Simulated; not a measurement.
**Nudged elastic band of AlHBrClF₂**

The run: nudged elastic band of AlHBrClF₂. Method and program: RKS r2SCAN-D4/def2-SVP.

It belongs to a series of runs on one base structure; here: band between the two ends.

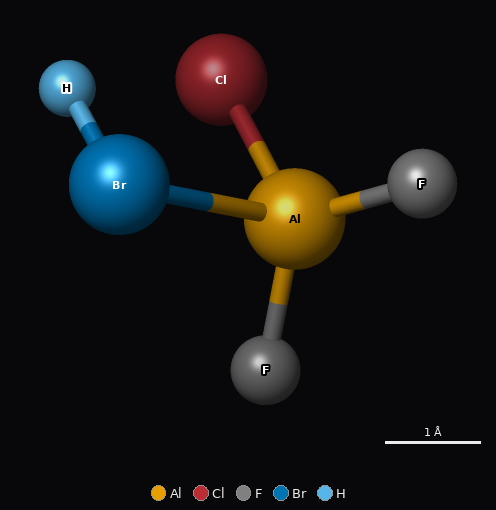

**Figure 1.** The structure as given in the input (ball-and-stick view, seen at a tilt). Sticks mark near contacts. Bond lengths as drawn: Al–Br 2.66 Å, Al–Cl 2.10 Å, Al–F 1.66 Å and Br–H 1.43 Å.

### Input
```yaml
crystal:
  periodic: [false, false, false]
  atoms:
    - { symbol: Al, position_ang: [0.002364, -0.007552, 0.160243] }
    - { symbol: Cl, position_ang: [-0.010545, 0.667412, 2.153608] }
    - { symbol: F, position_ang: [1.419292, 0.089832, -0.692414] }
    - { symbol: F, position_ang: [-1.425895, -0.008332, -0.679037] }
    - { symbol: Br, position_ang: [0.094272, -2.595152, 0.787501] }
    - { symbol: H, position_ang: [0.098112, -2.174108, 2.156899] }
basis:
  gaussian: { orbitals: def2-SVP }
hamiltonian:
  xc: r2scan
  dispersion: d4
neb:
  order_check: false
  images: 9
  f_tol: 0.03
  max_iterations: 60
  final_atoms:
    - { symbol: Al, position_ang: [0.01992404, -0.54045584, -0.12794267] }
    - { symbol: Cl, position_ang: [0.01391448, 0.09756921, 2.30867256] }
    - { symbol: F, position_ang: [1.41633219, 0.22530045, -0.58375865] }
    - { symbol: F, position_ang: [-1.43170203, 0.12711081, -0.56524931] }
    - { symbol: Br, position_ang: [0.09926391, -2.76786721, 0.25634223] }
    - { symbol: H, position_ang: [0.05986742, -1.16955742, 2.59873585] }
  initial_path:
    images:
      - { positions_ang: [[0.002364, -0.007552, 0.160243], [-0.010545, 0.667412, 2.153608], [1.419292, 0.089832, -0.692414], [-1.425895, -0.008332, -0.679037], [0.094272, -2.595152, 0.787501], [0.098112, -2.174108, 2.156899]] }
      - { positions_ang: [[0.00046717, -0.00568061, 0.12864267], [-0.00834489, 0.53265045, 2.23932984], [1.42620323, 0.07504204, -0.72333354], [-1.43532616, -0.0080457, -0.71092755], [0.10114951, -2.58996929, 0.79963646], [0.09345114, -2.03189689, 2.15345213]] }
      - { positions_ang: [[-0.00142966, -0.00380922, 0.09704234], [-0.00614478, 0.3978889, 2.32505168], [1.43311446, 0.06025208, -0.75425309], [-1.44475731, -0.00775939, -0.74281811], [0.10802701, -2.58478658, 0.81177193], [0.08879028, -1.88968578, 2.15000525]] }
      - { positions_ang: [[-0.00332648, -0.00193783, 0.06544201], [-0.00394467, 0.26312734, 2.41077351], [1.44002568, 0.04546211, -0.78517263], [-1.45418847, -0.00747309, -0.77470866], [0.11490452, -2.57960386, 0.82390739], [0.08412942, -1.74747468, 2.14655838]] }
      - { positions_ang: [[-0.00522331, -6.643e-05, 0.03384168], [-0.00174456, 0.12836579, 2.49649535], [1.44693691, 0.03067215, -0.81609218], [-1.46361963, -0.00718679, -0.80659921], [0.12178203, -2.57442115, 0.83604286], [0.07946856, -1.60526357, 2.14311151]] }
      - { positions_ang: [[-0.00712014, 0.00180496, 0.00224134], [0.00045555, -0.00639576, 2.58221719], [1.45384814, 0.01588219, -0.84701172], [-1.47305079, -0.00690049, -0.83848977], [0.12865954, -2.56923844, 0.84817832], [0.0748077, -1.46305246, 2.13966463]] }
      - { positions_ang: [[-0.0017113, -0.1066472, -0.02379546], [0.00314734, 0.01439723, 2.52750826], [1.44634495, 0.05776584, -0.79436111], [-1.46478104, 0.01990177, -0.78384168], [0.12278041, -2.60896419, 0.7298111], [0.07181964, -1.40435345, 2.23147888]] }
      - { positions_ang: [[0.00369753, -0.21509936, -0.04983226], [0.00583912, 0.03519023, 2.47279934], [1.43884176, 0.09964949, -0.74171049], [-1.45651129, 0.04670403, -0.72919359], [0.11690128, -2.64868995, 0.61144388], [0.06883159, -1.34565444, 2.32329312]] }
      - { positions_ang: [[0.00910637, -0.32355152, -0.07586906], [0.00853091, 0.05598322, 2.41809041], [1.43133857, 0.14153315, -0.68905988], [-1.44824154, 0.07350629, -0.6745455], [0.11102216, -2.6884157, 0.49307666], [0.06584353, -1.28695544, 2.41510736]] }
      - { positions_ang: [[0.0145152, -0.43200368, -0.10190587], [0.0112227, 0.07677622, 2.36338149], [1.42383538, 0.1834168, -0.63640927], [-1.43997179, 0.10030855, -0.6198974], [0.10514303, -2.72814146, 0.37470945], [0.06285547, -1.22825643, 2.5069216]] }
      - { positions_ang: [[0.01992404, -0.54045584, -0.12794267], [0.01391448, 0.09756921, 2.30867256], [1.41633219, 0.22530045, -0.58375865], [-1.43170203, 0.12711081, -0.56524931], [0.09926391, -2.76786721, 0.25634223], [0.05986742, -1.16955742, 2.59873585]] }
```

Run as:
```bash
dft run input.yaml --threads 4 --pin off --max-ram 5120MiB --backend cpu --events-out ev --progress --plain --runs-dir out
```

### Output
```
Engine: dft, aarch64-unknown-linux-gnu
Functional definition: r2SCAN
  parameter k0 = 0.174
  parameter k1 = 0.065
  parameter a1 = 4.9479
  exchange = r2scan_x(k0 = k0, k1 = k1, a1 = a1)
  correlation = r2scan_c
1087 factors; their error is unknown
mean field evaluation 1: about -94595.5934 eV, gradient 5.1e1 eV
mean field evaluation 2: about -94584.2764 eV, gradient 9.9e1 eV
mean field evaluation 4: about -94599.6856 eV, gradient 2.2e0 eV
mean field evaluation 8: about -94599.6949 eV, gradient 2.2e-2 eV
mean field evaluation 16: about -94599.5971 eV, gradient 2.5e-5 eV
mean field -94599.59709895 eV, -3476.4710714764 hartree, gradient 2.6e-5 eV, S^2 0.000000; 0 other end points of the search recorded, 0 dependent functions left out
the calculation of the forces begins
reference -94599.59711002 eV, -3476.4710718832 hartree; 42, 42 occupied and 59, 59 virtual orbitals, 1087 factors
1087 factors; their error is unknown
mean field evaluation 32: about -94599.6122 eV, gradient 4.7e-5 eV
mean field -94599.61219248 eV, -3476.4716261534 hartree, gradient 4.8e-5 eV, S^2 0.000000; 0 other end points of the search recorded, 0 dependent functions left out
[... from here on the field's lines of each further geometry are left out, up to the last ...]
NEB iter   1: max|band force component| = 2.685e0 eV/Å  barrier→ = 1.1835 eV  barrier← = 1.1985 eV  Δτ_max = 0.2000 Å  (298 SCF iters)
NEB iter   2: max|band force component| = 1.154e0 eV/Å  barrier→ = 0.4192 eV  barrier← = 0.4341 eV  Δτ_max = 0.1972 Å  (294 SCF iters)
NEB iter   3: max|band force component| = 9.691e-1 eV/Å  barrier→ = 0.2060 eV  barrier← = 0.2209 eV  Δτ_max = 0.1113 Å  (272 SCF iters)
NEB iter   4: max|band force component| = 8.081e-1 eV/Å  barrier→ = 0.1938 eV  barrier← = 0.2087 eV  Δτ_max = 0.1515 Å  (255 SCF iters)
NEB iter   5: max|band force component| = 2.869e-1 eV/Å  barrier→ = 0.1484 eV  barrier← = 0.1633 eV  CI = image 5  Δτ_max = 0.0394 Å  (257 SCF iters)
NEB iter   6: max|band force component| = 2.756e-1 eV/Å  barrier→ = 0.1404 eV  barrier← = 0.1553 eV  CI = image 5  Δτ_max = 0.0209 Å  (260 SCF iters)
NEB iter   7: max|band force component| = 1.504e-1 eV/Å  barrier→ = 0.1368 eV  barrier← = 0.1517 eV  CI = image 5  Δτ_max = 0.0184 Å  (255 SCF iters)
NEB iter   8: max|band force component| = 1.313e-1 eV/Å  barrier→ = 0.1325 eV  barrier← = 0.1475 eV  CI = image 5  Δτ_max = 0.0192 Å  (252 SCF iters)
NEB iter   9: max|band force component| = 5.003e-2 eV/Å  barrier→ = 0.1314 eV  barrier← = 0.1463 eV  CI = image 5  Δτ_max = 0.0152 Å  (243 SCF iters)
NEB iter  10: max|band force component| = 5.094e-2 eV/Å  barrier→ = 0.1314 eV  barrier← = 0.1463 eV  CI = image 5  Δτ_max = 0.0076 Å  (248 SCF iters)
NEB iter  11: max|band force component| = 3.025e-2 eV/Å  barrier→ = 0.1314 eV  barrier← = 0.1463 eV  CI = image 5  Δτ_max = 0.0076 Å  (208 SCF iters)
NEB iter  12: max|band force component| = 4.859e-2 eV/Å  barrier→ = 0.1314 eV  barrier← = 0.1463 eV  CI = image 5  Δτ_max = 0.0038 Å  (199 SCF iters)
the calculation of the forces begins
reference -94599.60449678 eV, -3476.4713433416 hartree; 42, 42 occupied and 59, 59 virtual orbitals, 1087 factors
1087 factors; their error is unknown
mean field evaluation 1024: about -94599.5531 eV, gradient 1.7e0 eV
mean field -94599.46521580 eV, -3476.4662248602 hartree, gradient 2.5e-5 eV, S^2 0.000000; 1 other end points of the search recorded, 0 dependent functions left out
the calculation of the forces begins
reference -94599.46522670 eV, -3476.4662252606 hartree; 42, 42 occupied and 59, 59 virtual orbitals, 1087 factors
NEB iter  13: max|band force component| = 1.929e-2 eV/Å  barrier→ = 0.1314 eV  barrier← = 0.1463 eV  CI = image 5  Δτ_max = 0.0000 Å  (434 SCF iters)
```

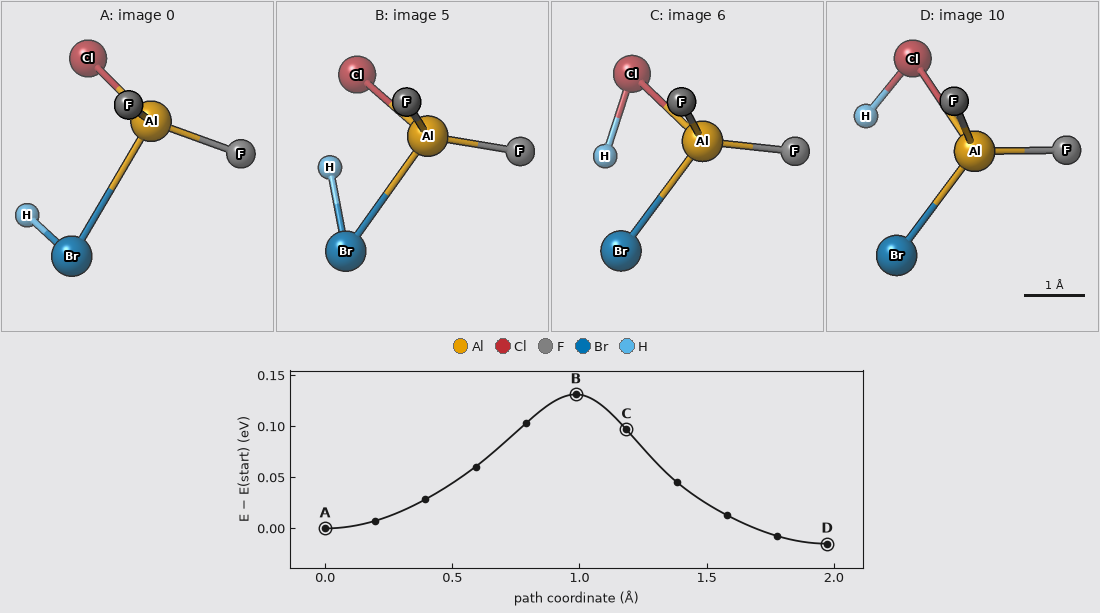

**Figure 2.** Images of the last band (counted from 0; ball-and-stick, seen at a tilt) above the energy along the path; the line is a cubic interpolation that uses the forces. The highest image is number 5, 0.131 eV above the start and 0.146 eV above the end (the climbing image); the end lies 0.015 eV below the start. The path is 1.97 Å long. The band converged in 13 iterations.

```
Total energy: -94599.50323743 eV, -3476.4676221291 hartree
Atom 0 at     0.013351    -0.303628     0.081740 Å, force    -0.000221     0.000243     0.000524 eV/Å
Atom 1 at     0.010989     0.187533     2.272565 Å, force     0.000150    -0.000273    -0.000385 eV/Å
Atom 2 at     1.435663     0.126115    -0.643824 Å, force     0.000414     0.000085    -0.000148 eV/Å
Atom 3 at    -1.444365     0.027991    -0.624800 Å, force    -0.000326     0.000038    -0.000219 eV/Å
Atom 4 at     0.097483    -2.630973     0.815496 Å, force     0.000089    -0.000152     0.000085 eV/Å
Atom 5 at     0.064478    -1.434938     1.985622 Å, force    -0.000106     0.000059     0.000142 eV/Å
Dipole moment:     0.013287    -0.314864     0.383811 e Å
this run last wrote the band of iteration 13 to [file]
```

### The last band as extended XYZ (Å, eV, eV/Å)
```
6
Properties=species:S:1:pos:R:3:forces:R:3 image=0 energy=-94599.63459
Al    0.0024   -0.0076    0.1602   -0.0010  -0.0021  -0.0019
Cl   -0.0105    0.6674    2.1536    0.0001   0.0012   0.0059
F     1.4193    0.0898   -0.6924    0.0058   0.0030  -0.0052
F    -1.4259   -0.0083   -0.6790   -0.0049   0.0025  -0.0039
Br    0.0943   -2.5952    0.7875    0.0005  -0.0011   0.0060
H     0.0981   -2.1741    2.1569   -0.0005  -0.0035  -0.0010
6
Properties=species:S:1:pos:R:3:forces:R:3 image=1 energy=-94599.62709
Al    0.0049   -0.0462    0.1564   -0.0005   0.0152  -0.0016
Cl   -0.0040    0.5688    2.1790   -0.0014   0.0356  -0.0093
F     1.4230    0.0939   -0.6878   -0.0048   0.0007  -0.0034
F    -1.4305   -0.0077   -0.6689    0.0048   0.0010  -0.0037
Br    0.1005   -2.6164    0.7998   -0.0007   0.0057  -0.0043
H     0.0837   -2.0204    2.1083    0.0026  -0.0582   0.0223
6
Properties=species:S:1:pos:R:3:forces:R:3 image=2 energy=-94599.60605
Al    0.0063   -0.0904    0.1533   -0.0005   0.0389   0.0056
Cl   -0.0008    0.4765    2.2039   -0.0027   0.0669  -0.0162
F     1.4273    0.0944   -0.6753   -0.0022  -0.0032  -0.0080
F    -1.4344   -0.0061   -0.6574    0.0018  -0.0031  -0.0081
Br    0.0999   -2.6341    0.8153   -0.0005   0.0021  -0.0134
H     0.0795   -1.8682    2.0470    0.0041  -0.1017   0.0401
6
Properties=species:S:1:pos:R:3:forces:R:3 image=3 energy=-94599.57405
Al    0.0083   -0.1457    0.1440   -0.0022   0.0714   0.0202
Cl    0.0032    0.3789    2.2281   -0.0036   0.0987  -0.0204
F     1.4316    0.0993   -0.6632   -0.0028  -0.0118  -0.0096
F    -1.4384    0.0003   -0.6453    0.0034  -0.0116  -0.0096
Br    0.0987   -2.6401    0.8324    0.0001  -0.0070  -0.0070
H     0.0742   -1.7207    1.9909    0.0050  -0.1396   0.0264
6
Properties=species:S:1:pos:R:3:forces:R:3 image=4 energy=-94599.53158
Al    0.0111   -0.2182    0.1214   -0.0032   0.0963   0.0450
Cl    0.0078    0.2750    2.2519   -0.0038   0.1046  -0.0251
F     1.4353    0.1121   -0.6516   -0.0010  -0.0180  -0.0112
F    -1.4418    0.0153   -0.6336    0.0024  -0.0179  -0.0110
Br    0.0969   -2.6337    0.8361    0.0002  -0.0023   0.0276
H     0.0683   -1.5784    1.9626    0.0054  -0.1627  -0.0253
6
Properties=species:S:1:pos:R:3:forces:R:3 image=5 energy=-94599.50323
Al    0.0134   -0.3036    0.0817   -0.0002   0.0002   0.0005
Cl    0.0110    0.1875    2.2726    0.0001  -0.0003  -0.0004
F     1.4357    0.1261   -0.6438    0.0004   0.0001  -0.0001
F    -1.4444    0.0280   -0.6248   -0.0003   0.0000  -0.0002
Br    0.0975   -2.6310    0.8155    0.0001  -0.0002   0.0001
H     0.0645   -1.4349    1.9856   -0.0001   0.0001   0.0001
6
Properties=species:S:1:pos:R:3:forces:R:3 image=6 energy=-94599.53755
Al    0.0159   -0.3829    0.0340    0.0037  -0.1251  -0.0758
Cl    0.0135    0.1197    2.3024    0.0028  -0.0747   0.0305
F     1.4343    0.1545   -0.6251   -0.0023   0.0225   0.0154
F    -1.4437    0.0574   -0.6066    0.0009   0.0227   0.0153
Br    0.0968   -2.6495    0.7281    0.0003  -0.0249  -0.0982
H     0.0608   -1.3272    2.0540   -0.0054   0.1795   0.1128
6
Properties=species:S:1:pos:R:3:forces:R:3 image=7 energy=-94599.58900
Al    0.0180   -0.4487   -0.0182    0.0023  -0.0767  -0.0590
Cl    0.0140    0.0987    2.3242    0.0002  -0.0031   0.0141
F     1.4303    0.1808   -0.6064   -0.0037   0.0133   0.0107
F    -1.4407    0.0841   -0.5886    0.0028   0.0135   0.0106
Br    0.0971   -2.6808    0.6120    0.0004  -0.0328  -0.1007
H     0.0589   -1.2619    2.1637   -0.0021   0.0858   0.1243
6
Properties=species:S:1:pos:R:3:forces:R:3 image=8 energy=-94599.62151
Al    0.0190   -0.4891   -0.0614    0.0009  -0.0328  -0.0301
Cl    0.0139    0.0970    2.3297   -0.0004   0.0110  -0.0014
F     1.4254    0.2023   -0.5938   -0.0028   0.0054   0.0024
F    -1.4377    0.1049   -0.5759    0.0025   0.0056   0.0024
Br    0.0981   -2.7126    0.4880    0.0003  -0.0207  -0.0682
H     0.0590   -1.2304    2.3003   -0.0005   0.0315   0.0949
6
Properties=species:S:1:pos:R:3:forces:R:3 image=9 energy=-94599.64196
Al    0.0195   -0.5178   -0.0958    0.0027  -0.0081  -0.0222
Cl    0.0133    0.0979    2.3202    0.0002   0.0025   0.0003
F     1.4195    0.2180   -0.5873   -0.0026  -0.0064   0.0017
F    -1.4335    0.1216   -0.5679    0.0020  -0.0086   0.0009
Br    0.1001   -2.7432    0.3698   -0.0024   0.0070  -0.0405
H     0.0588   -1.2044    2.4478    0.0002   0.0135   0.0599
6
Properties=species:S:1:pos:R:3:forces:R:3 image=10 energy=-94599.64950
Al    0.0199   -0.5405   -0.1279    0.0002  -0.0009   0.0042
Cl    0.0139    0.0976    2.3087   -0.0001   0.0015  -0.0012
F     1.4163    0.2253   -0.5838    0.0015   0.0010  -0.0009
F    -1.4317    0.1271   -0.5652   -0.0016   0.0009  -0.0008
Br    0.0993   -2.7679    0.2563    0.0001  -0.0022  -0.0013
H     0.0599   -1.1696    2.5987    0.0000  -0.0003   0.0000
```

### Results in brief

| quantity | value |
| --- | --- |
| outcome | converged |
| highest image above the start | 0.131 eV |
| highest image above the end | 0.146 eV |
| hardware | 4 threads of Arm Neoverse V1, 24 GiB of memory available, shared host |
| wall time | 4.7 min (CPU time 18 min) |
| peak memory | 0.18 GiB |

### Remarks

Whether the highest image is a saddle point, and of what order, was not checked.
